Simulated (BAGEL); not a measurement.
# UHF/3-21G (density fitting with cc-pvqz-jkfit) run of C2H6BFN (SMILES [CH2]N(C)BF)

Aim: the vertical doublet–quartet gap of C2H6BFN at UHF/3-21G (density fitting with cc-pvqz-jkfit), from 2 runs. 

Program for the calculation: BAGEL 1.2.2.

1 further run of the same task is left out (set aside as unsound or not needed).

### Step 1. Starting point

The species is C2H6BFN (11 atoms), meant as a doublet with charge 0. As SMILES, `[CH2]N(C)BF`. Geometry: relaxed at PBE0-D4/def2-TZVP. This is one conformer, not always the lowest.

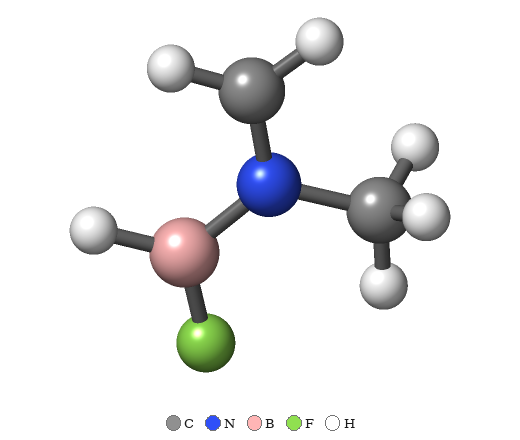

Viewed from a chosen angle; carbon grey, nitrogen blue, boron pink, fluorine green, hydrogen white.

### Step 2. The energy at UHF/3-21G (density fitting with cc-pvqz-jkfit)

input.json

```json
{ "bagel" : [

{
  "title" : "molecule",
  "basis" : "3-21g",
  "df_basis" : "cc-pvqz-jkfit",
  "angstrom" : true,
  "geometry" : [
    { "atom" : "C", "xyz" : [       0.701600,      -0.104700,       1.290600 ] },
    { "atom" : "N", "xyz" : [       0.130900,      -0.117000,       0.039400 ] },
    { "atom" : "C", "xyz" : [      -0.917500,       0.860900,      -0.196900 ] },
    { "atom" : "B", "xyz" : [       0.535300,      -1.024300,      -0.960300 ] },
    { "atom" : "F", "xyz" : [      -0.055300,      -0.989500,      -2.159600 ] },
    { "atom" : "H", "xyz" : [       1.484100,      -0.813100,       1.510600 ] },
    { "atom" : "H", "xyz" : [       0.353500,       0.610300,       2.019600 ] },
    { "atom" : "H", "xyz" : [      -1.295100,       0.759800,      -1.211800 ] },
    { "atom" : "H", "xyz" : [      -1.742000,       0.710000,       0.505000 ] },
    { "atom" : "H", "xyz" : [      -0.528600,       1.873800,      -0.062400 ] },
    { "atom" : "H", "xyz" : [       1.398600,      -1.823200,      -0.753800 ] }
  ]
},

{ "title" : "uhf", "nopen" : 1 },

{ "title" : "print", "file" : "orbitals.molden", "orbitals" : true }

]}
```

The run is started by

```console
$ BAGEL_NUM_THREADS=1 BAGEL input.json > input.out
```

Standard output:

```text
* using 1 threads per process

  ===============================================================
  ===============================================================

  *** Geometry ***

  { "atom" : "C", "xyz" : [      1.325832,     -0.197854,      2.438881 ] },
  { "atom" : "N", "xyz" : [      0.247365,     -0.221098,      0.074455 ] },
  { "atom" : "C", "xyz" : [     -1.733824,      1.626865,     -0.372087 ] },
  { "atom" : "B", "xyz" : [      1.011570,     -1.935646,     -1.814704 ] },
  { "atom" : "F", "xyz" : [     -0.104502,     -1.869884,     -4.081053 ] },
  { "atom" : "H", "xyz" : [      2.804543,     -1.536536,      2.854620 ] },
  { "atom" : "H", "xyz" : [      0.668018,      1.153300,      3.816491 ] },
  { "atom" : "H", "xyz" : [     -2.447384,      1.435814,     -2.289970 ] },
  { "atom" : "H", "xyz" : [     -3.291903,      1.341706,      0.954312 ] },
  { "atom" : "H", "xyz" : [     -0.998909,      3.540969,     -0.117919 ] },
  { "atom" : "H", "xyz" : [      2.642971,     -3.445349,     -1.424476 ] },

  Number of auxiliary basis functions:      836

  Since a DF basis is specified, we compute 2- and 3-index integrals:
    o Being stored without compression. Storage requirement is 0.022 GB

  Number of basis functions:       57
  Number of electrons      :       39

    * METHOD: MOLECULE                             0.48

  *** Open-shell HF ***

  === Nuclear Repulsion ===
   166.4325230951

      * DIIS with orbital gradients will be used.

  === UHF iteration (3-21g) ===
      0       -256.32470064          0.04180073           0.12
      1       -256.42373217          0.02003298           0.11
      2       -256.44145875          0.01105855           0.13
      3       -256.44792777          0.00119231           0.12
      4       -256.44857296          0.00045186           0.12
      5       -256.44870237          0.00026511           0.12
      6       -256.44876697          0.00005950           0.12
      7       -256.44877039          0.00002469           0.12
      8       -256.44877177          0.00001039           0.12
      9       -256.44877255          0.00000698           0.12
     10       -256.44877283          0.00000436           0.12
     11       -256.44877298          0.00000159           0.12
     12       -256.44877299          0.00000074           0.12
     13       -256.44877299          0.00000025           0.11
     14       -256.44877299          0.00000009           0.11
     15       -256.44877299          0.00000005           0.11
     16       -256.44877299          0.00000004           0.11
     17       -256.44877299          0.00000002           0.11
     18       -256.44877299          0.00000001           0.11
    * SCF iteration converged.

    * S^2 (UHF) is 0.7623

    * Permanent dipole moment:
           (    0.128299,    -0.463031,    -0.682589) a.u.

    * METHOD: UHF                                  2.31

    * METHOD: PRINT                                0.00

  ===============================================================
```

It took 3.3 s on 1 thread of Intel Xeon 6975P-C (Granite Rapids), shared host; peak memory 0.12 GiB.

### Step 3. The quartet

calc.json

```json
{ "bagel" : [

{
  "title" : "molecule",
  "basis" : "3-21g",
  "df_basis" : "cc-pvqz-jkfit",
  "angstrom" : true,
  "geometry" : [
    { "atom" : "C", "xyz" : [       0.701600,      -0.104700,       1.290600 ] },
    { "atom" : "N", "xyz" : [       0.130900,      -0.117000,       0.039400 ] },
    { "atom" : "C", "xyz" : [      -0.917500,       0.860900,      -0.196900 ] },
    { "atom" : "B", "xyz" : [       0.535300,      -1.024300,      -0.960300 ] },
    { "atom" : "F", "xyz" : [      -0.055300,      -0.989500,      -2.159600 ] },
    { "atom" : "H", "xyz" : [       1.484100,      -0.813100,       1.510600 ] },
    { "atom" : "H", "xyz" : [       0.353500,       0.610300,       2.019600 ] },
    { "atom" : "H", "xyz" : [      -1.295100,       0.759800,      -1.211800 ] },
    { "atom" : "H", "xyz" : [      -1.742000,       0.710000,       0.505000 ] },
    { "atom" : "H", "xyz" : [      -0.528600,       1.873800,      -0.062400 ] },
    { "atom" : "H", "xyz" : [       1.398600,      -1.823200,      -0.753800 ] }
  ]
},

{ "title" : "uhf", "nopen" : 3 },

{ "title" : "print", "file" : "orbitals.molden", "orbitals" : true }

]}
```

The run is started by

```console
$ BAGEL_NUM_THREADS=1 BAGEL calc.json > calc.out
```

Standard output:

```text
* using 1 threads per process

  ===============================================================
  ===============================================================

  *** Geometry ***

  { "atom" : "C", "xyz" : [      1.325832,     -0.197854,      2.438881 ] },
  { "atom" : "N", "xyz" : [      0.247365,     -0.221098,      0.074455 ] },
  { "atom" : "C", "xyz" : [     -1.733824,      1.626865,     -0.372087 ] },
  { "atom" : "B", "xyz" : [      1.011570,     -1.935646,     -1.814704 ] },
  { "atom" : "F", "xyz" : [     -0.104502,     -1.869884,     -4.081053 ] },
  { "atom" : "H", "xyz" : [      2.804543,     -1.536536,      2.854620 ] },
  { "atom" : "H", "xyz" : [      0.668018,      1.153300,      3.816491 ] },
  { "atom" : "H", "xyz" : [     -2.447384,      1.435814,     -2.289970 ] },
  { "atom" : "H", "xyz" : [     -3.291903,      1.341706,      0.954312 ] },
  { "atom" : "H", "xyz" : [     -0.998909,      3.540969,     -0.117919 ] },
  { "atom" : "H", "xyz" : [      2.642971,     -3.445349,     -1.424476 ] },

  Number of auxiliary basis functions:      836

  Since a DF basis is specified, we compute 2- and 3-index integrals:
    o Being stored without compression. Storage requirement is 0.022 GB

  Number of basis functions:       57
  Number of electrons      :       39

    * METHOD: MOLECULE                             0.49

  *** Open-shell HF ***

  === Nuclear Repulsion ===
   166.4325230951

      * DIIS with orbital gradients will be used.

  === UHF iteration (3-21g) ===
      0       -255.99949332          0.04176525           0.12
      1       -256.14173256          0.02158667           0.12
      2       -256.17491923          0.01129009           0.12
      3       -256.18514891          0.00332179           0.11
      4       -256.18938422          0.00074780           0.11
      5       -256.18961865          0.00015277           0.11
      6       -256.18963733          0.00004630           0.11
      7       -256.18964145          0.00001078           0.11
      8       -256.18964297          0.00000498           0.11
      9       -256.18964352          0.00000269           0.11
     10       -256.18964364          0.00000122           0.11
     11       -256.18964365          0.00000036           0.14
     12       -256.18964365          0.00000017           0.11
     13       -256.18964365          0.00000009           0.11
     14       -256.18964365          0.00000005           0.11
     15       -256.18964365          0.00000004           0.11
     16       -256.18964365          0.00000002           0.11
     17       -256.18964365          0.00000001           0.11
    * SCF iteration converged.

    * S^2 (UHF) is 3.7804

    * Permanent dipole moment:
           (    0.755855,    -1.827547,    -2.137739) a.u.

    * METHOD: UHF                                  2.19

    * METHOD: PRINT                                0.00

  ===============================================================
```

It took 3 s on 1 thread of Intel Xeon 6975P-C (Granite Rapids), shared host; peak memory 0.12 GiB.

### Step 4. What came out

Level: UHF/3-21G (density fitting with cc-pvqz-jkfit).

| quantity | value |
| --- | --- |
| doublet: total energy | -256.44877 Eh |
| doublet: dipole moment | 2.12 D |
| doublet: ⟨S²⟩ | 0.762 |
| quartet: total energy | -256.18964 Eh |
| quartet: dipole moment | 7.40 D |
| quartet: ⟨S²⟩ | 3.780 |
| vertical energy of the quartet above the doublet | 7.051 eV |

What this shows: At this shape the quartet lies 7.05 eV (163 kcal/mol) above the doublet.
